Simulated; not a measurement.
# Molecular dynamics of C₂H₇AlS (part 3 of 3)

Continued. System: C₂H₇AlS. Method: UKS BHLYP-D4/STO-3G. It belongs to a series of runs on one base structure; here: dynamics from the start.

Geometry of the input (Å):
```
C  -0.5286  1.5744  0.0854
S  1.0061  0.6187  -0.0369
C  0.3697  -0.8780  -0.9636
Al 0.3967  -1.4791  0.8264
H  -0.3484  2.4459  0.7173
H  -1.3368  0.9865  0.5269
H  -0.8470  1.9217  -0.9002
H  1.1295  -1.1686  -1.6870
H  -0.5437  -0.6069  -1.4890
H  1.6077  -2.1797  1.3164
H  -0.8397  -1.2921  1.6248
```

What the program printed, continued
```
md step   214: t =   107.00 fs  T =  1017.6 K  F+E_penalty+E_count = -19393.77616353 eV  E_kin = 1.183803 eV  conserved = -19392.59236097 eV  (24 SCF iters, 3 dispersion substeps)
md step   215: t =   107.50 fs  T =   985.0 K  F+E_penalty+E_count = -19393.73839475 eV  E_kin = 1.145931 eV  conserved = -19392.59246353 eV  (25 SCF iters, 3 dispersion substeps)
md step   216: t =   108.00 fs  T =   934.2 K  F+E_penalty+E_count = -19393.67904724 eV  E_kin = 1.086779 eV  conserved = -19392.59226801 eV  (25 SCF iters, 3 dispersion substeps)
md step   217: t =   108.50 fs  T =   869.1 K  F+E_penalty+E_count = -19393.60267764 eV  E_kin = 1.011017 eV  conserved = -19392.59166074 eV  (25 SCF iters, 3 dispersion substeps)
md step   218: t =   109.00 fs  T =   799.0 K  F+E_penalty+E_count = -19393.52017240 eV  E_kin = 0.929549 eV  conserved = -19392.59062347 eV  (24 SCF iters, 3 dispersion substeps)
md step   219: t =   109.50 fs  T =   738.4 K  F+E_penalty+E_count = -19393.44841697 eV  E_kin = 0.858977 eV  conserved = -19392.58943971 eV  (25 SCF iters, 3 dispersion substeps)
md step   220: t =   110.00 fs  T =   702.6 K  F+E_penalty+E_count = -19393.40593824 eV  E_kin = 0.817306 eV  conserved = -19392.58863243 eV  (25 SCF iters, 3 dispersion substeps)
md step   221: t =   110.50 fs  T =   701.6 K  F+E_penalty+E_count = -19393.40489618 eV  E_kin = 0.816211 eV  conserved = -19392.58868522 eV  (27 SCF iters, 3 dispersion substeps)
md step   222: t =   111.00 fs  T =   734.5 K  F+E_penalty+E_count = -19393.44408129 eV  E_kin = 0.854461 eV  conserved = -19392.58962010 eV  (26 SCF iters, 3 dispersion substeps)
md step   223: t =   111.50 fs  T =   788.9 K  F+E_penalty+E_count = -19393.50869324 eV  E_kin = 0.917743 eV  conserved = -19392.59094997 eV  (26 SCF iters, 3 dispersion substeps)
md step   224: t =   112.00 fs  T =   847.1 K  F+E_penalty+E_count = -19393.57751576 eV  E_kin = 0.985475 eV  conserved = -19392.59204038 eV  (26 SCF iters, 3 dispersion substeps)
md step   225: t =   112.50 fs  T =   893.9 K  F+E_penalty+E_count = -19393.63245062 eV  E_kin = 1.039947 eV  conserved = -19392.59250326 eV  (26 SCF iters, 3 dispersion substeps)
md step   226: t =   113.00 fs  T =   921.9 K  F+E_penalty+E_count = -19393.66473981 eV  E_kin = 1.072451 eV  conserved = -19392.59228926 eV  (25 SCF iters, 3 dispersion substeps)
md step   227: t =   113.50 fs  T =   932.1 K  F+E_penalty+E_count = -19393.67598500 eV  E_kin = 1.084373 eV  conserved = -19392.59161157 eV  (25 SCF iters, 3 dispersion substeps)
md step   228: t =   114.00 fs  T =   932.3 K  F+E_penalty+E_count = -19393.67528941 eV  E_kin = 1.084542 eV  conserved = -19392.59074767 eV  (24 SCF iters, 3 dispersion substeps)
md step   229: t =   114.50 fs  T =   932.8 K  F+E_penalty+E_count = -19393.67509391 eV  E_kin = 1.085157 eV  conserved = -19392.58993647 eV  (25 SCF iters, 3 dispersion substeps)
md step   230: t =   115.00 fs  T =   94
md step   389: t =   194.50 fs  T =  1069.1 K  F+E_penalty+E_count = -19393.83482619 eV  E_kin = 1.243713 eV  conserved = -19392.59111361 eV  (27 SCF iters, 3 dispersion substeps)
md step   390: t =   195.00 fs  T =  1134.1 K  F+E_penalty+E_count = -19393.91068156 eV  E_kin = 1.319343 eV  conserved = -19392.59133812 eV  (25 SCF iters, 3 dispersion substeps)
md step   391: t =   195.50 fs  T =  1187.5 K  F+E_penalty+E_count = -19393.97279111 eV  E_kin = 1.381414 eV  conserved = -19392.59137662 eV  (24 SCF iters, 3 dispersion substeps)
md step   392: t =   196.00 fs  T =  1228.4 K  F+E_penalty+E_count = -19394.02032444 eV  E_kin = 1.429033 eV  conserved = -19392.59129180 eV  (24 SCF iters, 3 dispersion substeps)
md step   393: t =   196.50 fs  T =  1258.0 K  F+E_penalty+E_count = -19394.05460917 eV  E_kin = 1.463469 eV  conserved = -19392.59113993 eV  (24 SCF iters, 3 dispersion substeps)
md step   394: t =   197.00 fs  T =  1278.4 K  F+E_penalty+E_count = -19394.07822977 eV  E_kin = 1.487269 eV  conserved = -19392.59096074 eV  (24 SCF iters, 3 dispersion substeps)
these checks for a lower state are left out or cut short: starts, cluster_reference, orbital_swaps, neighbouring_geometries, increment
478 factors; integrals over basis functions are off by at most 2.4e-5 eV
mean field evaluation 2496: about -19393.7839 eV, gradient 9.1e-2 eV
mean field -19393.78400120 eV, -712.7084164653 hartree, gradient 8.8e-5 eV, S^2 0.000000; 0 other end points of the search recorded, 0 dependent functions left out
the calculation of the forces begins
reference -19393.78413530 eV, -712.7084213931 hartree; 24, 24 occupied and 11, 11 virtual orbitals, 478 factors
478 factors; integrals over basis functions are off by at most 2.4e-5 eV
mean field -19393.78400120 eV, -712.7084164653 hartree, gradient 8.8e-5 eV, S^2 0.000000; 1 other end points of the search recorded, 0 dependent functions left out
the calculation of the forces begins
reference -19393.78413530 eV, -712.7084213931 hartree; 24, 24 occupied and 11, 11 virtual orbitals, 478 factors
md step   395: t =   197.50 fs  T =  1292.5 K  F+E_penalty+E_count = -19394.09434770 eV  E_kin = 1.503572 eV  conserved = -19392.59077523 eV  (23 SCF iters, 3 dispersion substeps)
```

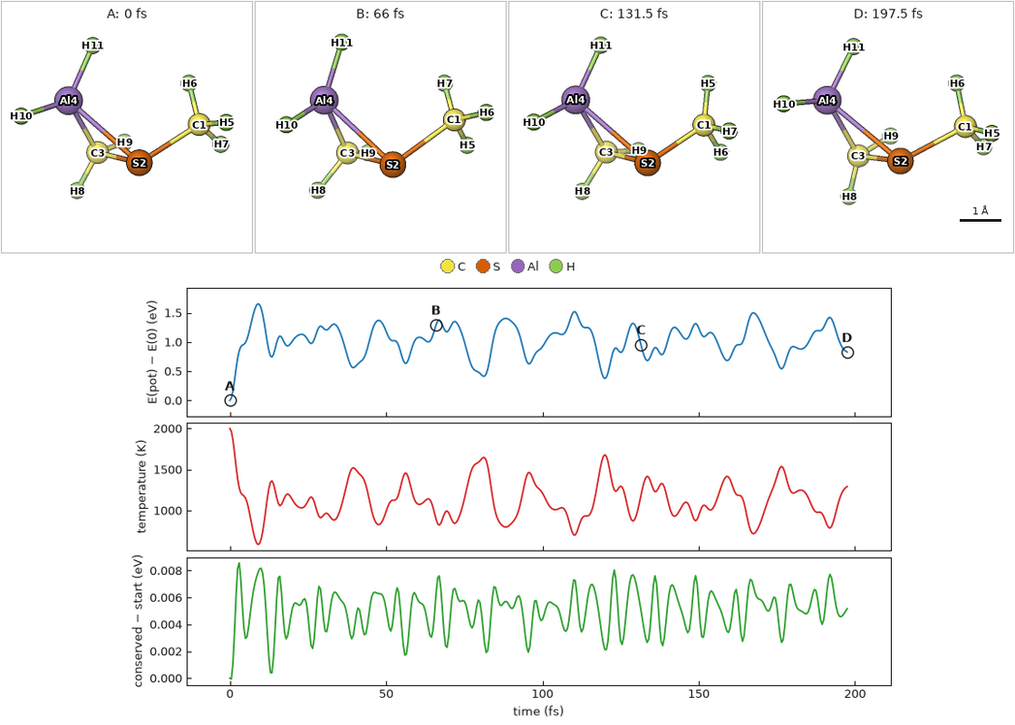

Figure 1. Frames of the molecular dynamics (ball-and-stick, seen at a tilt) above the curves, on which the letters mark them. The trajectory kept here has 396 frames over 197.5 fs. The temperature starts at 2000 K, ranges from 584 to 2000 K and averages 1117 K over the second half. The potential energy ends 0.828 eV above its first value. The conserved quantity stays within 0.0086 eV. After an unweighted best fit of the last frame on the first, the root-mean-square displacement is 0.19 Å, and H10 has moved furthest (0.31 Å).

```
Total energy: -19394.09448179 eV, -712.7198264163 hartree
Atom 0 at    -0.563736     1.677338     0.160430 Å, force     1.743769     0.614373    -0.267014 eV/Å
Atom 1 at     0.942453     0.597505     0.257790 Å, force     0.288136     1.422691     2.108277 eV/Å
Atom 2 at     0.786081    -0.638638    -1.061207 Å, force    -4.579855     0.614084    -0.146503 eV/Å
Atom 3 at     0.286038    -1.666428     0.519233 Å, force     0.532420     0.760162    -0.138153 eV/Å
Atom 4 at    -0.390251     2.487270     0.948871 Å, force    -0.530563    -1.209374    -1.553003 eV/Å
Atom 5 at    -1.426227     1.063173     0.446378 Å, force    -0.254781     0.482907    -0.436843 eV/Å
Atom 6 at    -0.609870     2.119382    -0.896695 Å, force    -0.426292    -0.681893     2.034810 eV/Å
Atom 7 at     1.652827    -0.523299    -1.673367 Å, force     0.617355    -0.509971    -0.894462 eV/Å
Atom 8 at    -0.182305    -0.220121    -1.582733 Å, force     2.631921    -1.692583     0.336384 eV/Å
Atom 9 at     1.124257    -2.441348     1.483751 Å, force     0.364395     0.142959    -0.609655 eV/Å
Atom 10 at    -1.124484    -1.572452     0.941977 Å, force    -0.386504     0.056644    -0.433837 eV/Å
Dipole moment:    -0.090951     0.241889    -0.182838 e Å
```

Trajectory as extended XYZ (Å, eV, eV/Å), 9 of the 396 frames kept, from step=0 to step=395
```
11
Properties=species:S:1:pos:R:3:forces:R:3 step=0 time_fs=0.0 energy=-19394.92262 temperature=2000.0
C    -0.5286    1.5744    0.0854   -0.0061   0.0104   0.0042
S     1.0061    0.6187   -0.0368   -0.0090   0.0038  -0.0122
C     0.3697   -0.8780   -0.9636    0.0016  -0.0020   0.0009
Al    0.3967   -1.4791    0.8264   -0.0056   0.0001   0.0049
H    -0.3484    2.4459    0.7173   -0.0071  -0.0128  -0.0074
H    -1.3368    0.9865    0.5269    0.0143   0.0092  -0.0102
H    -0.8470    1.9217   -0.9002    0.0065  -0.0060   0.0157
H     1.1295   -1.1686   -1.6870   -0.0012  -0.0004   0.0047
H    -0.5437   -0.6069   -1.4890    0.0035   0.0036  -0.0001
H     1.6077   -2.1797    1.3164    0.0023  -0.0014  -0.0021
H    -0.8397   -1.2921    1.6248    0.0008  -0.0044   0.0015
11
Properties=species:S:1:pos:R:3:forces:R:3 step=49 time_fs=24.5 energy=-19393.84833 temperature=1081.3
C    -0.5964    1.4876    0.1806    3.4608   2.3472  -4.7355
S     1.0592    0.6212   -0.0141   -2.5924  -0.0442   0.3968
C     0.4064   -0.8838   -0.9731   -0.7673   1.2001  -3.5958
Al    0.3887   -1.4671    0.7712   -0.1981  -0.4584   1.3965
H    -0.2860    2.5468    0.0893   -0.2749  -0.3509  -0.4058
H    -1.2045    1.5579    0.9904   -1.7164  -1.4603   4.0015
H    -1.2461    1.2926   -0.6937    0.5908  -0.1645   0.4693
H     1.1391   -0.9983   -1.8243   -0.8620  -0.4420   1.2555
H    -0.6193   -0.6206   -1.4682    2.4482  -0.3706   1.2235
H     1.3626   -2.3191    1.5078    0.1033   0.1392  -0.3232
H    -0.8780   -1.0016    1.3725   -0.1921  -0.3955   0.3171
11
Properties=species:S:1:pos:R:3:forces:R:3 step=99 time_fs=49.5 energy=-19393.67587 temperature=933.2
C    -0.4805    1.5318    0.0881   -4.4743  -0.3491   0.8273
S     1.0122    0.6350    0.0307    2.3254  -1.3320  -2.0174
C     0.4619   -0.8448   -1.0217   -0.1604   0.3488  -3.4833
Al    0.3147   -1.4631    0.7828   -0.3359  -0.4263  -0.5794
H    -0.8317    2.4766   -0.3667    1.5864  -0.6243  -1.1958
H    -0.3796    1.8044    1.1004   -1.2189   0.8511   2.0529
H    -1.3821    0.8278    0.0056    1.6200   1.2178   0.2627
H     1.3368   -1.2055   -1.6839   -1.3214   0.7905   1.6467
H    -0.3163   -0.4682   -1.8258    1.5620  -0.9243   2.4881
H     1.5332   -2.2051    1.1743    0.0871   0.0836   0.2439
H    -0.9749   -1.5411    1.5448    0.3299   0.3643  -0.2458
11
Properties=species:S:1:pos:R:3:forces:R:3 step=148 time_fs=74.0 energy=-19393.74709 temperature=994.4
C    -0.5101    1.5932    0.2855   -5.1906  -1.9113  -3.7569
S     1.0308    0.6234    0.0198    0.3226   1.4925   1.4539
C     0.5217   -0.8134   -0.9883   -1.8947  -0.6156  -3.4453
Al    0.2839   -1.5213    0.6933    0.9132  -0.2421   1.2743
H    -0.8875    1.6966   -0.8174    0.6216   0.1767   2.3479
H    -0.5294    2.6328    0.6445    1.1930  -0.5727   0.4953
H    -1.4748    1.0289    0.7509    3.5126   1.3769  -0.6719
H     1.3926   -1.1898   -1.5143    0.6809   0.2769   0.3354
H    -0.1978   -0.6545   -1.8570    0.6372   0.4319   1.9425
H     1.5707   -2.0210    1.2627   -0.3669  -0.3677  -0.0259
H    -0.9514   -1.3939    1.4749   -0.4291  -0.0455   0.0508
11
Properties=species:S:1:pos:R:3:forces:R:3 step=198 time_fs=99.0 energy=-19394.05747 temperature=1260.3
C    -0.4973    1.6106    0.1782   -5.2041  -0.5328   0.7780
S     0.9946    0.6232    0.0798    1.4698   0.6191   1.0557
C     0.6048   -0.7924   -1.0217   -3.8364   0.6331   0.0459
Al    0.3341   -1.5490    0.7003   -1.2126   0.0583  -0.5675
H    -1.3547    1.1865   -0.4920    2.1315   0.5893   1.3263
H    -0.4361    2.6622   -0.1431    0.8145  -0.3083   0.1990
H    -1.0024    1.6134    1.2490    1.7786  -0.0387  -2.5558
H     1.2789   -0.8733   -1.7986    2.8964  -0.5581  -1.3967
H    -0.2853   -0.4626   -1.6107    0.1732  -0.6389   1.0530
H     1.1391   -2.5659    1.3997    0.5888   0.1968   0.0357
H    -1.0851   -1.3152    1.1298    0.4004  -0.0199   0.0263
11
Properties=species:S:1:pos:R:3:forces:R:3 step=247 time_fs=123.5 energy=-19394.02322 temperature=1233.2
C    -0.5361    1.5271    0.1403   -0.4866   1.0113   4.2859
S     1.0283    0.6610    0.1785   -0.7767  -2.5392  -1.2125
C     0.5410   -0.7924   -1.0309   -3.7847   2.4930   1.1676
Al    0.3004   -1.5708    0.6168    0.1279  -0.1292   1.0495
H    -1.5510    1.1074    0.1913    0.8773  -1.0604  -0.1674
H    -0.4948    2.1741   -0.6398   -0.2421   2.2326  -3.6070
H    -0.5007    2.2423    1.0009   -0.0697  -0.8751  -0.4632
H     1.2730   -0.9499   -1.6944    4.2072  -0.8727  -2.5806
H    -0.3059   -0.4802   -1.6960    0.5257  -0.0077   1.3322
H     1.4275   -2.3030    1.2659   -0.2617   0.0188  -0.0942
H    -1.0663   -1.3585    1.1346   -0.1166  -0.2715   0.2896
11
Properties=species:S:1:pos:R:3:forces:R:3 step=296 time_fs=148.0 energy=-19393.68334 temperature=939.7
C    -0.5192    1.6345    0.0718    2.2745  -0.0347   3.7826
S     1.0095    0.5538    0.2282   -0.3944   3.8615   0.2136
C     0.5803   -0.6246   -1.0490   -3.8731  -0.8721  -1.0370
Al    0.2563   -1.5635    0.6101    0.7975  -0.3849  -0.7408
H    -1.0827    1.1273    0.8194   -1.7032   0.3437   0.6807
H    -1.0422    1.6299   -0.8019   -1.3038  -1.0164  -3.6790
H    -0.4935    2.7105    0.3071    1.1336  -0.5865   0.5170
H     1.4646   -0.8238   -1.5303    2.7370  -1.1141  -1.4436
H    -0.1021   -0.2291   -1.8737    0.7782  -0.4574   1.9579
H     1.5396   -2.1759    1.0345   -0.0360  -0.1439   0.0511
H    -0.9470   -1.8374    1.4230   -0.4103   0.4048  -0.3026
11
Properties=species:S:1:pos:R:3:forces:R:3 step=346 time_fs=173.0 energy=-19393.98794 temperature=1201.1
C    -0.5259    1.6261    0.1968    1.0868   1.5708  -2.4709
S     0.9635    0.6570    0.2861    1.6197  -2.7836  -0.2385
C     0.6392   -0.7569   -1.0743   -4.0369   2.6495  -0.2919
Al    0.3096   -1.6039    0.5429   -1.0378   0.0420   0.5099
H    -1.0564    1.9407    1.0945    0.6537   0.1073   0.2757
H    -1.1900    1.0733   -0.4122   -1.4922  -0.7083  -0.6591
H    -0.1574    2.4519   -0.4802   -1.4565  -0.1240   1.5117
H     1.4526   -1.0113   -1.6956    1.7110   0.4685  -0.7882
H    -0.2557   -0.3638   -1.7354    2.4199  -1.0182   1.6575
H     1.3974   -2.4699    1.0638   -0.1397   0.1034   0.2725
H    -1.1471   -1.4821    0.9261    0.6722  -0.3074   0.2214
11
Properties=species:S:1:pos:R:3:forces:R:3 step=395 time_fs=197.5 energy=-19394.09435 temperature=1292.5
C    -0.5637    1.6773    0.1604    1.7438   0.6144  -0.2670
S     0.9425    0.5975    0.2578    0.2881   1.4227   2.1083
C     0.7861   -0.6386   -1.0612   -4.5799   0.6141  -0.1465
Al    0.2860   -1.6664    0.5192    0.5324   0.7602  -0.1382
H    -0.3903    2.4873    0.9489   -0.5306  -1.2094  -1.5530
H    -1.4262    1.0632    0.4464   -0.2548   0.4829  -0.4368
H    -0.6099    2.1194   -0.8967   -0.4263  -0.6819   2.0348
H     1.6528   -0.5233   -1.6734    0.6174  -0.5100  -0.8945
H    -0.1823   -0.2201   -1.5827    2.6319  -1.6926   0.3364
H     1.1243   -2.4413    1.4838    0.3644   0.1430  -0.6097
H    -1.1245   -1.5725    0.9420   -0.3865   0.0566  -0.4338
```

Results in brief

| quantity | value |
| --- | --- |
| outcome | finished |
| mean temperature over the second half | 1117 K |
| trajectory | 395 steps, 197.5 fs |
| ensemble | nve |
| temperature in the input | 2000.0 K |
| time step | 0.5 fs |
| potential energy (last step) | −19394.0945 eV |
| mean-field energy (last step) | −19393.7841 eV |
| largest force (length of the vector) (last step) | 4.623 eV/Å |
| wall time | 19 min |
| peak memory | 0.13 GiB |

Remarks

So short a trajectory is not equilibrated.

Hardware: one thread of Arm Neoverse V1. The host was shared, and the program was a development build.
